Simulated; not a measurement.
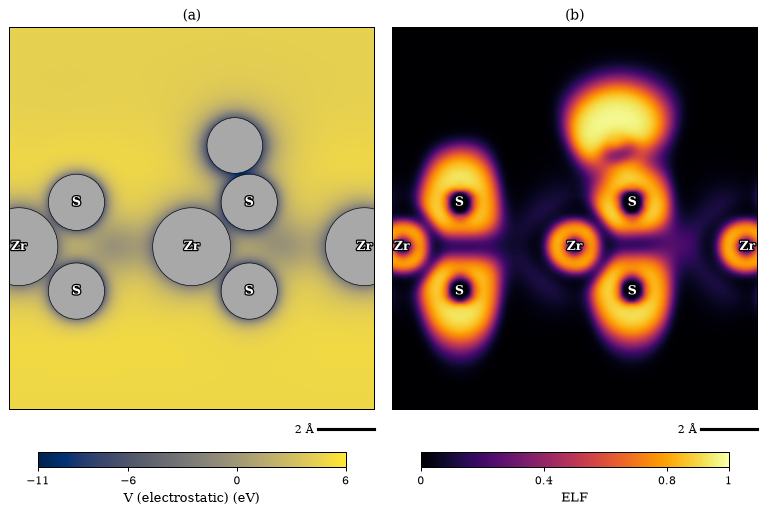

The picture shows: Zr₄SiS₈ (slab). (a) electrostatic potential (local pseudopotential plus Hartree) felt by an electron; (b) electron localisation function on the (110) plane of the calculation cell, a cut from vacuum to vacuum. Grey discs cover the atomic cores in the potential map.

A point of a scan over the structure, not its minimum; not relaxed (largest force 1.1 eV/Å); PAW files of the earlier set (soft_1); spin-polarised.

Method: DFT PBE+D3(BJ), scalar-relativistic, plane waves, PAW.

Describe what can be read from this map.

The section cuts through Zr and S sites.
Atoms just off the plane (Si, 0.3 Å away) can leave unmarked features too.
Zr–S (2.58 Å): the ELF peaks at about 0.90 in the valence shell of S, 0.8 Å from its nucleus, and is about 0.35 at the midpoint.
The ELF also peaks beside Si, away from the bonds: lone-pair regions.
The features right at Zr lie inside the PAW spheres, where the map follows smoothed inner orbitals and isn't to be read closely.

The PBE+D3(BJ) relaxation behind this (13 atoms in its input) took 2.7 min on 4 threads of Intel Xeon Platinum 8488C (Sapphire Rapids), with a peak memory of 2.5 GiB. The host was shared, so the time is rough. The program was a development build.
